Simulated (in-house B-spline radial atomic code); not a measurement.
System: the polonium ion Po⁶⁺, configuration [Kr] 4d10 4f14 5s2 5p5 5d10 6s1 (5p1/2: 2, 5p3/2: 3). Theory: Dirac-Hartree-Fock, average of configuration, Fermi nucleus, basis-set limit (computed with an in-house B-spline radial code).

```
Z = 84
electrons = 78.0
configuration = 1s2 2s2 2p6 3s2 3p6 3d10 4s2 4p6 4d10 4f14 5s2 5p-2 5p+3 5d10 6s1
hamiltonian = dirac
method = hf
spin_polarised = False
nucleus = fermi
rms_radius = 5.5628
mass_number = 209
atomic_mass = 208.982430361
speed_of_light = 137.035999084
```

Wanted: the number of electrons inside radius r (solid) and the radial density 4πr²ρ (dashed).

The count levels off at 78 electrons. Half of them lie within 0.335 bohr, 90 % within 1.07 bohr and 99 % within 1.92 bohr. The radial density has minima at 0.021, 0.085 and 0.24 bohr, where the count stands at 2.0, 10.9 and 30.2; these part the shells that the density resolves.

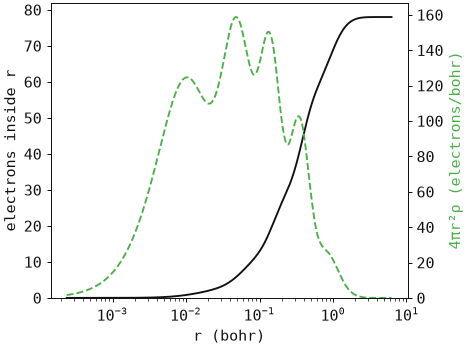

The calculation behind this needed 1.3 s on one thread (processor not recorded).
